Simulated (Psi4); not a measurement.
# BrHZn (SMILES [ZnH][Br]) at TPSS/def2-TZVP

Aim: the energy change on altering one bond length of BrHZn at TPSS/def2-TZVP, from 2 runs. 

The results are computed with Psi4 1.11.

## (1) The system as given

BrHZn: 3 atoms, total charge 0, spin state singlet. SMILES: `[ZnH][Br]`. The shape is that of a PBE0-D4/def2-TZVP optimisation.

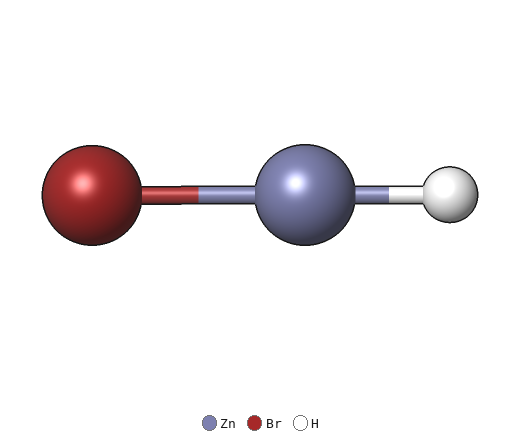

Viewed from a chosen angle; zinc blue, bromine red, hydrogen white.

## (2) The energy at TPSS/def2-TZVP

job.json

```json
{
  "schema_name": "qcschema_input",
  "schema_version": 1,
  "molecule": {
    "schema_name": "qcschema_molecule",
    "schema_version": 2,
    "symbols": ["Zn", "Br", "H"],
    "geometry": [-0.36622892, -0.21032652, -0.22336563, 3.0035307, 1.3793111, 1.79240523, -2.65789979, -1.29124986, -1.59398399],
    "molecular_charge": 0,
    "molecular_multiplicity": 1,
    "fix_symmetry": "c1",
    "fix_com": true,
    "fix_orientation": true
  },
  "driver": "energy",
  "model": {
    "method": "tpss",
    "basis": "def2-TZVP"
  },
  "keywords": {
    "puream": true,
    "e_convergence": 1e-09,
    "d_convergence": 1e-08,
    "scf_type": "pk",
    "dft_radial_points": 99,
    "dft_spherical_points": 590
  }
}
```

Run with:

```sh
$ psi4 --qcschema job.json -n 1 --memory 1600MB
```

stdout:

```text
Psi4 1.11 release

   => Loading Basis Set <=

    Name: DEF2-TZVP
    Role: ORBITAL
    Keyword: BASIS

         ---------------------------------------------------------
                                   SCF
                              RKS Reference
                        1 Threads,   1525 MiB Core
         ---------------------------------------------------------

  ==> Geometry <==

    Molecular point group: c1
    Full point group: C1

    Geometry (in Bohr), charge = 0, multiplicity = 1:

       Center              X                  Y                   Z               Mass
    ------------   -----------------  -----------------  -----------------  -----------------
         ZN          -0.366228920000    -0.210326520000    -0.223365630000    63.929142010000
         BR           3.003530700000     1.379311100000     1.792405230000    78.918337600000
         H           -2.657899790000    -1.291249860000    -1.593983990000     1.007825032230

  Running in c1 symmetry.

  Rotational constants: A =    618.18391  B =      0.05274  C =      0.05273 [cm^-1]
  Rotational constants: A = 18532687.30240  B =   1581.05712  C =   1580.92225 [MHz]
  Nuclear repulsion =  263.194241021003791

  Charge       = 0
  Multiplicity = 1
  Electrons    = 66
  Nalpha       = 33
  Nbeta        = 33

  ==> Algorithm <==

[... 64 lines left out ...]
    Weights Tolerance      =       1.00E-15
[... 49 lines left out ...]
   @RKS iter SAD: -4350.09632586228781   -4.35010e+03   0.00000e+00
[... 1 line left out ...]
   @RKS iter   2: -4303.17862495407735    4.77426e+01   9.62247e-02 DIIS/ADIIS
[... 1 line left out ...]
   @RKS iter   4: -4354.04290615045102   -2.04372e+00   5.30486e-03 DIIS/ADIIS
[... 1 line left out ...]
   @RKS iter   6: -4354.11633691501720   -6.23343e-02   1.08751e-03 DIIS/ADIIS
[... 1 line left out ...]
   @RKS iter   8: -4354.11981570719399   -2.29385e-05   1.97318e-05 DIIS
[... 1 line left out ...]
   @RKS iter  10: -4354.11981659283902   -8.33224e-08   8.01466e-07 DIIS
[... 1 line left out ...]
   @RKS iter  12: -4354.11981659797038   -5.36602e-11   3.64342e-08 DIIS
[... 1 line left out ...]
  Energy and wave function converged.
[... 25 lines left out ...]
    Final Occupation by Irrep:
              A
    DOCC [    33 ]
    NA   [    33 ]
    NB   [    33 ]

  @RKS Final Energy: -4354.11981659796584

   => Energetics <=

    Nuclear Repulsion Energy =            263.1942410210037906
    One-Electron Energy =               -6589.3220265308318631
    Two-Electron Energy =                2134.7076766532445617
    DFT Exchange-Correlation Energy =    -162.6997077413823263
    Empirical Dispersion Energy =           0.0000000000000000
    VV10 Nonlocal Energy =                  0.0000000000000000
    Total Energy =                      -4354.1198165979658370

Computation Completed

Properties will be evaluated at   0.000000,   0.000000,   0.000000 [a0]

Properties computed using the SCF density matrix

 Multipole Moments:

 ------------------------------------------------------------------------------------
     Multipole            Electronic (a.u.)      Nuclear  (a.u.)        Total (a.u.)
 ------------------------------------------------------------------------------------

 L = 1.  Multiply by 2.5417464519 to convert [e a0] to [Debye]
 Dipole X            :        -91.9312086           91.4788071           -0.4524015
 Dipole Y            :        -40.8882898           40.6748430           -0.2134468
 Dipole Z            :        -54.7099112           54.4392302           -0.2706810
 Magnitude           :                                                    0.5687661

 ------------------------------------------------------------------------------------

	total time  =         12 seconds =       0.20 minutes

    Psi4 run time: 0:00:12.88
```

The result, in JSON:

```text
{
 "driver": "energy",
 "model": {
  "method": "tpss",
  "basis": "def2-TZVP"
 },
 "success": true,
 "return_result": -4354.119816597966,
 "properties": {
  "calcinfo_nbasis": 102,
  "calcinfo_nmo": 102,
  "calcinfo_nalpha": 33,
  "calcinfo_nbeta": 33,
  "calcinfo_natom": 3,
  "nuclear_repulsion_energy": 263.1942410210038,
  "return_energy": -4354.119816597966,
  "scf_one_electron_energy": -6589.322026530832,
  "scf_two_electron_energy": 2134.7076766532446,
  "scf_xc_energy": -162.69970774138233,
  "scf_dipole_moment": [-0.4524015063575604, -0.21344680286809137, -0.2706810047686403],
  "scf_total_energy": -4354.119816597966,
  "scf_iterations": 13
 }
}
```

It took 14 s on 1 thread of Intel Xeon 6975P-C (Granite Rapids), shared host; peak memory 0.74 GiB.

## (3) The distorted shape, same level

calc.in

```
memory 1600 mb

molecule {
  0 1
  Zn     0.412515     0.174683     0.244429
  Br     2.195715     1.015883     1.311129
  H     -1.406500    -0.683300    -0.843500
  units angstrom
  symmetry c1
}

set reference rks
set puream true
set e_convergence 1e-09
set d_convergence 1e-08
set scf_type pk
set dft_radial_points 99
set dft_spherical_points 590

e_tot, wfn = energy('tpss/def2-TZVP', return_wfn=True)
oeprop(wfn, 'QUADRUPOLE', 'WIBERG_LOWDIN_INDICES', 'DIPOLE')
```

Run with:

```sh
$ psi4 calc.in calc.out -n 1
```

calc.out (excerpt; [...] marks lines left out):

```text
[...]
  Running in c1 symmetry.
[...]
  Nuclear repulsion =  258.895332281870253
[...]
  Multiplicity = 1
[...]
  Nalpha       = 33
  Nbeta        = 33
[...]
   @RKS iter   2: -4301.32544667271213    4.92739e+01   9.68230e-02 DIIS/ADIIS
[...]
   @RKS iter  11: -4354.05883637747138   -8.48377e-08   2.97947e-07 DIIS
[...]
 Multipole Moments:
 ------------------------------------------------------------------------------------
     Multipole            Electronic (a.u.)      Nuclear  (a.u.)        Total (a.u.)
 ------------------------------------------------------------------------------------
 L = 1.  Multiply by 2.5417464519 to convert [e a0] to [Debye]
 Dipole X            :         -0.0001469            0.0001031           -0.0000438
 Dipole Y            :         -0.0002157            0.0001514           -0.0000643
 Dipole Z            :          7.3610753           -7.4373954           -0.0763201
 Magnitude           :                                                    0.0763201
 L = 2.  Multiply by 1.3450342976 to convert [e a0^2] to [Debye ang]
 Quadrupole XX       :        -24.8072040            0.0000000          -24.8072039
 Quadrupole XY       :         -0.0000001            0.0000001           -0.0000000
[...]
```

Wall time 14 s (1 thread of Intel Xeon 6975P-C (Granite Rapids), shared host); peak memory 0.73 GiB.

## (4) Outcome

At TPSS/def2-TZVP:

| quantity | value |
| --- | --- |
| first shape: total energy | -4354.11982 Eh |
| first shape: dipole moment | 1.45 D |
| first shape: HOMO energy | -7.22 eV |
| first shape: LUMO energy | -1.27 eV |
| first shape: HOMO–LUMO gap | 5.95 eV |
| distorted shape: total energy | -4354.05884 Eh |
| distorted shape: dipole moment | 0.19 D |
| distorted shape: HOMO energy | -6.97 eV |
| distorted shape: LUMO energy | -3.22 eV |
| distorted shape: HOMO–LUMO gap | 3.76 eV |
| energy change with the Zn1–H3 bond stretched from 1.524 to 2.287 Å | 1.659 eV |

One bond (distorted shape) is far stretched, which a spin-restricted single reference describes badly; a broken-symmetry solution may lie lower. With the Zn1–H3 bond stretched from 1.524 to 2.287 Å the energy rises by 1.66 eV (38 kcal/mol). The first shape isn't relaxed at this level, so the change isn't measured from a minimum. A restricted reference can't describe the breaking bond well at this length.
